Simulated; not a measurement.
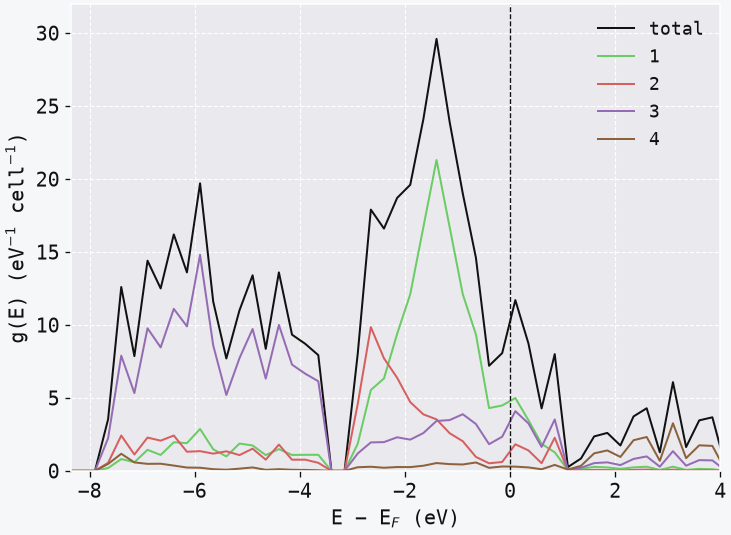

Density of states. Energies are counted from the Fermi level. The partial curves are projected on Löwdin-orthogonalised atomic shells.

The material is PdPt2Cl4, space group P1, 14 atoms in the cell, a cell with substituted atoms; a = 6.31 Å, b = 6.31 Å, c = 7.68 Å, α = 89.69°, β = 90.40°, γ = 77.08°.

Computed with an electronic-structure code: DFT with PBEsol, PAW plane waves, no spin polarisation, 3×3×3 k mesh, Gaussian smearing of 0.14 eV.

Question: The numbered curves are projections. Which is which? The candidates: Cl 3p, Pd 4d, Pt 5d, Pt 6s.

Answer: 1 is Pt 5d; 2 is Pd 4d; 3 is Cl 3p; 4 is Pt 6s.

Question: Metal or insulator, and how many states lie at the Fermi level?

Answer: It is a metal. The density of states at the Fermi level is about 9.9 per eV and cell (mean within 0.25 eV), or 0.71 per atom.

The structure was built from a prototype or by substitution, so it need not be a known phase. The atoms aren't at rest in this cell (largest force 4.3 eV/Å), so the relaxed material can differ. Spin-orbit coupling is left out, which matters for Pt.

Cost: the run behind this (14 atoms in its input) took 2.7 min on 2 threads (processor not recorded). The program was a development build.
